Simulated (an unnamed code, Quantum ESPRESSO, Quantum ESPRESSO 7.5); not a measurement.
# Rh(111) with two intrinsic faults two layers apart (four hcp-stacked layers): ballistic transmission

How well does the junction conduct in the ballistic limit? It is: Rh(111) with two intrinsic faults two layers apart (four hcp-stacked layers).

Program: Quantum ESPRESSO 7.5. Level of theory: plane-wave DFT, PBE, GBRV ultrasoft pseudopotentials (cross-check by the unnamed code with PAW datasets). Results are calculated unless marked as measured.

## 1. The starting structure

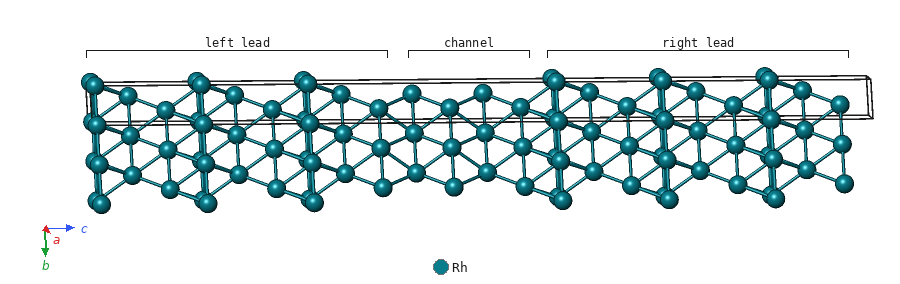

The cell as given, from the side, with the c axis across the page (rhodium blue). 1×3×1 cells are drawn. Some periodic images of atoms are drawn too.

The cell holds 22 atoms: 22 Rh. Cell: a = 2.708 Å, b = 2.708 Å, c = 48.648 Å, α = 90.0°, β = 90.0°, γ = 60.0°. It derives from Rh. Regions: left lead, 9 atoms (9 Rh); channel, 4 atoms (4 Rh); right lead, 9 atoms (9 Rh). The structure is stacked along c, and the current runs across the ab planes.

## 2. Self-consistent run

One periodic cell holds a stretch of lead, the junction and more lead; the atoms stay as built.

scf.in reads:

```
&control
  prefix = 'scf'
  outdir = './out'
  pseudo_dir = './pseudo'
  calculation = 'scf'
  tprnfor = .true.
/
&system
  ibrav = 0
  nat = 22
  ntyp = 1
  ecutwfc = 40
  ecutrho = 200
  occupations = 'smearing'
  smearing = 'mv'
  degauss = 0.01
/
&electrons
  conv_thr = 1e-07
  mixing_beta = 0.25
  electron_maxstep = 120
  mixing_mode = 'local-TF'
/
ATOMIC_SPECIES
  Rh  102.9055  rh_pbe_v1.4.uspp.F.UPF
CELL_PARAMETERS angstrom
  2.70821897194448 0.00000000000000 0.00000000000000
  1.35410948597224 2.34538642871489 0.00000000000000
  0.00000000000000 0.00000000000000 48.64753368191787
ATOMIC_POSITIONS crystal
  Rh  0.000000000000 0.000000000000 0.000000000000
  Rh  0.333333333000 0.333333333000 0.045454545455
  Rh  0.666666667000 0.666666667000 0.090909090909
  Rh  0.000000000000 0.000000000000 0.136363636364
  Rh  0.333333333000 0.333333333000 0.181818181818
  Rh  0.666666667000 0.666666667000 0.227272727273
  Rh  0.000000000000 0.000000000000 0.272727272727
  Rh  0.333333333000 0.333333333000 0.318181818182
  Rh  0.666666667000 0.666666667000 0.363636363636
  Rh  0.333333333000 0.333333333000 0.409090909091
  Rh  0.666666667000 0.666666667000 0.454545454545
  Rh  0.333333333000 0.333333333000 0.500000000000
  Rh  0.666666667000 0.666666667000 0.545454545455
  Rh  0.000000000000 0.000000000000 0.590909090909
  Rh  0.333333333000 0.333333333000 0.636363636364
  Rh  0.666666667000 0.666666667000 0.681818181818
  Rh  0.000000000000 0.000000000000 0.727272727273
  Rh  0.333333333000 0.333333333000 0.772727272727
  Rh  0.666666667000 0.666666667000 0.818181818182
  Rh  0.000000000000 0.000000000000 0.863636363636
  Rh  0.333333333000 0.333333333000 0.909090909091
  Rh  0.666666667000 0.666666667000 0.954545454545
K_POINTS automatic
  10 10 1 0 0 0
```

On the command line:

```bash
$ OMP_NUM_THREADS=1 mpirun -n 8 pw.x -nk 4 -in scf.in > scf.out
```

The program printed:

```text
Program PWSCF v.7.5 starts
[citation notice left out]

     Parallel version (MPI & OpenMP), running on       8 processor cores
     Number of MPI processes:                 8
     Threads/MPI process:                     1

     MPI processes distributed on     1 nodes
[...]
Current dimensions of program PWSCF are:
     Max number of different atomic species (ntypx) = 10
     Max number of k-points (npk) =  40000
     Max angular momentum in pseudopotentials (lmaxx) =  4
     Message from routine setup:
     using ibrav=0 with symmetry is DISCOURAGED, use correct ibrav instead

     K-points division:     npool     =       4
     R & G space division:  proc/nbgrp/npool/nimage =       2
     Subspace diagonalization in iterative solution of the eigenvalue problem:
     a serial algorithm will be used

     Parallelization info
     --------------------
     sticks:   dense  smooth     PW     G-vecs:    dense   smooth      PW
     Min         180     147     45                49860    35684    6566
     Max         181     148     46                49901    35697    6575
     Sum         361     295     91                99761    71381   13141

     Using Slab Decomposition

     bravais-lattice index     =            0
     lattice parameter (alat)  =       5.1178  a.u.
     unit-cell volume          =    2085.2379 (a.u.)^3
     number of atoms/cell      =           22
     number of atomic types    =            1
     number of electrons       =       330.00
     number of Kohn-Sham states=          198
     kinetic-energy cutoff     =      40.0000  Ry
     charge density cutoff     =     200.0000  Ry
     scf convergence threshold =      1.0E-07
     mixing beta               =       0.2500
     number of iterations used =            8  local-TF  mixing
     Exchange-correlation=  SLA  PW   PBX  PBC
                           (   1   4   3   4   0   0   0)

     celldm(1)=   5.117792  celldm(2)=   0.000000  celldm(3)=   0.000000
     celldm(4)=   0.000000  celldm(5)=   0.000000  celldm(6)=   0.000000

     crystal axes: (cart. coord. in units of alat)
               a(1) = (   1.000000   0.000000   0.000000 )
               a(2) = (   0.500000   0.866025   0.000000 )
               a(3) = (   0.000000   0.000000  17.962925 )

     reciprocal axes: (cart. coord. in units 2 pi/alat)
               b(1) = (  1.000000 -0.577350  0.000000 )
               b(2) = (  0.000000  1.154701  0.000000 )
               b(3) = (  0.000000  0.000000  0.055670 )

     PseudoPot. # 1 for Rh read from file:
     ./pseudo/rh_pbe_v1.4.uspp.F.UPF
     Pseudo is Ultrasoft + core correction, Zval = 15.0
     Generated by new atomic code, or converted to UPF format
     Using radial grid of  969 points,  7 beta functions with:
                l(1) =   0
                l(2) =   0
                l(3) =   1
                l(4) =   1
                l(5) =   2
                l(6) =   2
                l(7) =   2
     Q(r) pseudized with  8 coefficients,  rinner =    1.200   1.200   1.200
                                                       1.200   1.200

     atomic species   valence    mass     pseudopotential
     Rh               15.00   102.90550     Rh( 1.00)

      6 Sym. Ops. (no inversion) found

   Cartesian axes

     site n.     atom                  positions (alat units)
         1        Rh     tau(   1) = (   0.0000000   0.0000000   0.0000000  )
         2        Rh     tau(   2) = (   0.5000000   0.2886751   0.8164966  )
         3        Rh     tau(   3) = (   1.0000000   0.5773503   1.6329932  )
         4        Rh     tau(   4) = (   0.0000000   0.0000000   2.4494897  )
         5        Rh     tau(   5) = (   0.5000000   0.2886751   3.2659863  )
         6        Rh     tau(   6) = (   1.0000000   0.5773503   4.0824829  )
         7        Rh     tau(   7) = (   0.0000000   0.0000000   4.8989795  )
         8        Rh     tau(   8) = (   0.5000000   0.2886751   5.7154761  )
         9        Rh     tau(   9) = (   1.0000000   0.5773503   6.5319726  )
        10        Rh     tau(  10) = (   0.5000000   0.2886751   7.3484692  )
        11        Rh     tau(  11) = (   1.0000000   0.5773503   8.1649658  )
        12        Rh     tau(  12) = (   0.5000000   0.2886751   8.9814624  )
        13        Rh     tau(  13) = (   1.0000000   0.5773503   9.7979590  )
        14        Rh     tau(  14) = (   0.0000000   0.0000000  10.6144556  )
        15        Rh     tau(  15) = (   0.5000000   0.2886751  11.4309521  )
        16        Rh     tau(  16) = (   1.0000000   0.5773503  12.2474487  )
        17        Rh     tau(  17) = (   0.0000000   0.0000000  13.0639453  )
        18        Rh     tau(  18) = (   0.5000000   0.2886751  13.8804419  )
        19        Rh     tau(  19) = (   1.0000000   0.5773503  14.6969385  )
        20        Rh     tau(  20) = (   0.0000000   0.0000000  15.5134350  )
        21        Rh     tau(  21) = (   0.5000000   0.2886751  16.3299316  )
        22        Rh     tau(  22) = (   1.0000000   0.5773503  17.1464282  )

     number of k points=    14  Marzari-Vanderbilt smearing, width (Ry)=  0.0100
                       cart. coord. in units 2pi/alat
        k(    1) = (   0.0000000   0.0000000   0.0000000), wk =   0.0200000
        k(    2) = (   0.0000000   0.1154701   0.0000000), wk =   0.1200000
        k(    3) = (   0.0000000   0.2309401   0.0000000), wk =   0.1200000
        k(    4) = (   0.0000000   0.3464102   0.0000000), wk =   0.1200000
        k(    5) = (   0.0000000   0.4618802   0.0000000), wk =   0.1200000
        k(    6) = (   0.0000000  -0.5773503   0.0000000), wk =   0.0600000
        k(    7) = (   0.1000000   0.1732051   0.0000000), wk =   0.1200000
        k(    8) = (   0.1000000   0.2886751   0.0000000), wk =   0.2400000
        k(    9) = (   0.1000000   0.4041452   0.0000000), wk =   0.2400000
        k(   10) = (   0.1000000  -0.6350853   0.0000000), wk =   0.2400000
[...]
k(   14) = (   0.3000000  -0.6350853   0.0000000), wk =   0.1200000

     Dense  grid:    99761 G-vectors     FFT dimensions: (  24,  24, 432)

     Smooth grid:    71381 G-vectors     FFT dimensions: (  24,  24, 375)

     Estimated max dynamical RAM per process >     221.80 MB

     Estimated total dynamical RAM >       1.66 GB

     Initial potential from superposition of free atoms

     starting charge     318.9978, renormalised to     330.0000

     negative rho (up, down):  1.310E+00 0.000E+00
     Starting wfcs are  264 randomized atomic wfcs

     total cpu time spent up to now is       11.5 secs

[...]
-25.5901 -25.5839  14.9893  15.0188  15.0542  15.0847  15.1986  15.2131
    15.3463  15.3870  15.3937  15.4070  15.4312  15.4399  15.4589  15.4681
    15.5256  15.5722  15.6677  15.7276  15.7655  15.7897  15.8689  15.8938
    15.9484  16.0785  16.0863  16.1897  16.1995  16.3417  16.3489  16.4699
    16.5567  16.6832  16.7090  16.7805  16.9821  17.0495  17.1676  17.2573
    17.4172  17.4514  17.5306  17.6041  17.6774  17.7964  17.8115  17.9556
    17.9640  18.0337  18.0521  18.0861  18.0919  18.0967  18.1210  18.1240
    18.1562  18.1774  18.2396  18.2436  18.2932  18.3129  18.3725  18.3867
    18.4354  18.5162  18.5550  18.6541  18.6886  18.8695  18.8968  18.9363
    18.9654  18.9836  19.1882  19.2187  19.2342  19.3951  19.4192  19.5369
    19.5781  19.6131  19.6571  19.7237  19.8632  19.9245  19.9818  19.9958
    20.0254  20.0369  20.0571  20.0677  20.0767  20.1130  20.1248  20.1297
    20.1334  20.1347  20.1581  20.1752  20.2088  20.2400  20.2406  20.3487
    20.3744  20.4644  20.5676  20.6118  20.6446  20.6492  20.6592  20.7014
    20.7384  20.8238  20.9438  21.0175  21.2042  21.2539  21.2604  21.3953
    21.4565  21.5156  21.6552  22.0831  22.8262  23.0041  23.9788  24.1235
    24.9838  25.5153  26.0162  26.9481  27.0815  27.9215

          k = 0.0000 0.4619 0.0000 (  8947 PWs)   bands (ev):

   -26.1945 -26.1939 -26.1648 -26.1605 -26.1547 -26.1463 -26.1385 -26.1353
   -26.1280 -26.1218 -26.1192 -26.1077 -26.1033 -26.0940 -26.0867 -26.0748
   -26.0733 -26.0640 -26.0587 -26.0499 -26.0393 -26.0323 -25.9582 -25.9142
   -25.8941 -25.8852 -25.8455 -25.8416 -25.8145 -25.8081 -25.7843 -25.7833
   -25.7779 -25.7654 -25.7622 -25.7580 -25.7578 -25.7526 -25.7466 -25.7450
   -25.7400 -25.7366 -25.7327 -25.7276 -25.7272 -25.7178 -25.7115 -25.7074
   -25.7009 -25.6976 -25.6876 -25.6838 -25.6786 -25.6691 -25.6649 -25.6583
   -25.6481 -25.6461 -25.6381 -25.6306 -25.6299 -25.6234 -25.6184 -25.6176
   -25.6163 -25.6109  14.8887  14.9003  14.9211  14.9621  14.9836  14.9912
    15.0211  15.0923  15.1050  15.1367  15.1869  15.1962  15.2373  15.2727
    15.2941  15.3520  15.3688  15.4236  15.4355  15.4777  15.5023  15.5716
    15.6171  15.6317  15.6767  15.7401  15.7792  15.8942  15.9736  16.0649
    16.2842  16.3866  16.4013  16.6124  16.6958  16.9249  17.1286  17.2028
    17.4372  17.6239  17.6567  17.7664  17.8118  17.8512  17.8542  17.8812
    17.9406  17.9976  18.0124  18.0900  18.1283  18.1642  18.2494  18.3075
    18.4080  18.4114  18.4547  18.5827  18.6160  18.7570  18.7754  18.8529
    18.9981  19.0457  19.1983  19.1996  19.3394  19.4755  19.5788  19.6506
    19.6787  19.8368  19.9864  20.0284  20.0904  20.2200  20.2736  20.4671
    20.4907  20.5026  20.7470  20.7870  20.9074  20.9241  20.9359  20.9507
    20.9601  20.9727  20.9789  20.9842  21.0266  21.0336  21.0591  21.0785
    21.0835  21.1145  21.1409  21.1657  21.1744  21.1970  21.2117  21.2323
    21.2407  21.2587  21.2701  21.2744  21.2823  21.3325  21.3775  21.4848
    21.5600  21.5964  21.6097  21.6596  21.7679  21.9244  22.1012  22.1232
    22.1895  22.2193  22.5302  22.7694  23.5797  23.8454  24.7928  24.9612
    26.0366  26.0899  27.1847  27.2151  28.0766  28.1584

          k = 0.0000-0.5774 0.0000 (  8946 PWs)   bands (ev):

   -26.2370 -26.2360 -26.2116 -26.2057 -26.2029 -26.1892 -26.1857 -26.1670
   -26.1650 -26.1629 -26.1560 -26.1491 -26.1424 -26.1332 -26.1263 -26.1244
   -26.1138 -26.1051 -26.1011 -26.0999 -26.0931 -26.0911 -25.9180 -25.8430
   -25.8284 -25.8164 -25.8164 -25.8077 -25.8066 -25.8007 -25.7987 -25.7968
   -25.7894 -25.7818 -25.7797 -25.7778 -25.7747 -25.7737 -25.7718 -25.7717
   -25.7632 -25.7614 -25.7457 -25.7442 -25.7394 -25.7367 -25.7254 -25.7242
   -25.7234 -25.7048 -25.7031 -25.6995 -25.6875 -25.6813 -25.6794 -25.6686
   -25.6589 -25.6588 -25.6482 -25.6424 -25.6400 -25.6332 -25.6288 -25.6281
   -25.6259 -25.6218  14.7099  14.7229  14.7840  14.8220  14.8385  14.8822
    14.9412  14.9433  14.9627  15.0213  15.0256  15.0738  15.1006  15.1300
    15.1874  15.1965  15.2229  15.2693  15.3213  15.3502  15.4247  15.4503
    15.4768  15.5368  15.5700  15.6297  15.6427  15.6673  15.7301  16.0348
    16.0696  16.2745  16.2940  16.5783  16.5896  16.9500  17.0267  17.2649
    17.3312  17.5198  17.5329  17.6564  17.7003  17.7510  17.7528  17.8089
    17.8219  17.9822  17.9852  18.2588  18.2594  18.2842  18.2903  18.4307
    18.5722  18.5844  18.6291  18.6306  18.6559  18.9566  18.9722  19.0791
    19.0802  19.2755  19.2839  19.5832  19.5856  19.6354  19.6643  20.0607
    20.0833  20.1097  20.1128  20.4364  20.4455  20.6117  20.6125  20.8918
    20.8965  21.0180  21.0251  21.2061  21.2340  21.2584  21.2722  21.3217
    21.3368  21.3640  21.3694  21.3773  21.3840  21.3986  21.3996  21.4232
    21.4245  21.4543  21.4556  21.4884  21.4907  21.5235  21.5267  21.5412
    21.5506  21.5685  21.5998  21.6312  21.6700  21.6781  21.7165  21.7527
    21.8688  22.1757  22.6633  22.9237  23.2167  23.5354  23.5684  24.0591
    24.1705  24.2085  24.3210  24.4992  24.6621  24.7368  24.7579  24.9131
    25.0335  25.0550  25.0869  25.1402  25.1889  25.6873

[...]
the Fermi energy is    20.8433 ev

!    total energy              =   -3766.41945288 Ry
     estimated scf accuracy    <       0.00000003 Ry
     smearing contrib. (-TS)   =      -0.00268846 Ry
     internal energy E=F+TS    =   -3766.41676441 Ry

     The total energy is F=E-TS. E is the sum of the following terms:
     one-electron contribution =    -531.49889438 Ry
     hartree contribution      =     559.42398430 Ry
     xc contribution           =    -658.66928469 Ry
     ewald contribution        =   -3135.67256964 Ry

     convergence has been achieved in  12 iterations

     negative rho (up, down):  1.346E+00 0.000E+00

     Forces acting on atoms (cartesian axes, Ry/au):

     atom    1 type  1   force =     0.00000000    0.00000000   -0.00008434
     atom    2 type  1   force =     0.00000000    0.00000000    0.00000398
     atom    3 type  1   force =     0.00000000    0.00000000   -0.00006936
     atom    4 type  1   force =     0.00000000    0.00000000   -0.00016560
     atom    5 type  1   force =     0.00000000    0.00000000    0.00036995
     atom    6 type  1   force =     0.00000000    0.00000000   -0.00031561
     atom    7 type  1   force =     0.00000000    0.00000000    0.00149836
     atom    8 type  1   force =     0.00000000    0.00000000   -0.00092729
     atom    9 type  1   force =     0.00000000    0.00000000   -0.00305275
     atom   10 type  1   force =     0.00000000    0.00000000    0.00255253
     atom   11 type  1   force =     0.00000000    0.00000000   -0.00255317
     atom   12 type  1   force =     0.00000000    0.00000000    0.00305256
     atom   13 type  1   force =     0.00000000    0.00000000    0.00092746
     atom   14 type  1   force =     0.00000000    0.00000000   -0.00149824
     atom   15 type  1   force =     0.00000000    0.00000000    0.00031520
     atom   16 type  1   force =     0.00000000    0.00000000   -0.00037016
     atom   17 type  1   force =     0.00000000    0.00000000    0.00016485
     atom   18 type  1   force =     0.00000000    0.00000000    0.00006869
     atom   19 type  1   force =     0.00000000    0.00000000   -0.00000424
     atom   20 type  1   force =     0.00000000    0.00000000    0.00008506
     atom   21 type  1   force =     0.00000000    0.00000000   -0.00030378
     atom   22 type  1   force =     0.00000000    0.00000000    0.00030591

     Total force =     0.006214     Total SCF correction =     0.000721
     SCF correction compared to forces is large: reduce conv_thr to get better values

[...]
=------------------------------------------------------------------------------=
   JOB DONE.
=------------------------------------------------------------------------------=
```

It took 5.7 min on 8 MPI ranks of Arm Neoverse N1, shared host; peak memory 2 GiB.

Read from the output:

| Quantity | Value |
| --- | --- |
| free energy | -51244.7472 eV |
| Fermi energy | 20.84 eV |

The program's own clock; routines nest. Time by routine:

```
     routine  wall time (s)  calls
       PWSCF          343.4      1
   electrons            327      1
     c_bands            291     12
     cegterg          277.6     48
       h_psi          152.7    159
        fftw          97.09  58042
    vloc_psi          88.04    159
      calbec          48.58    223
    sum_band          32.56     12
h_psi:calbec          31.99    159
       s_psi          31.87    159
  add_vuspsi          31.85    159
     cdiaghg          15.86    155
    init_run          11.31      1
```

The run needed 12 iterations to bring the estimated error under 1e-07 Ry; the largest force on any atom, held or free, is 0.08 eV/Å.

(Continued in part 2 of 4.)

[Logs are printed without paths, hosts, clocks, repeated set-up lines and the standing remarks that a program may print on its own settings, such as how far it seeks lower states.]

[Hosts, paths, dates, database ids (printed as entryN), source tags and the programs' standing remarks are cut or masked in the printed files.]

[Maps of the electrostatic potential energy from the unnamed code leave out the sawtooth potential of an applied field or a dipole correction, so their vacuum need not be flat; planar profiles and work functions include it.]
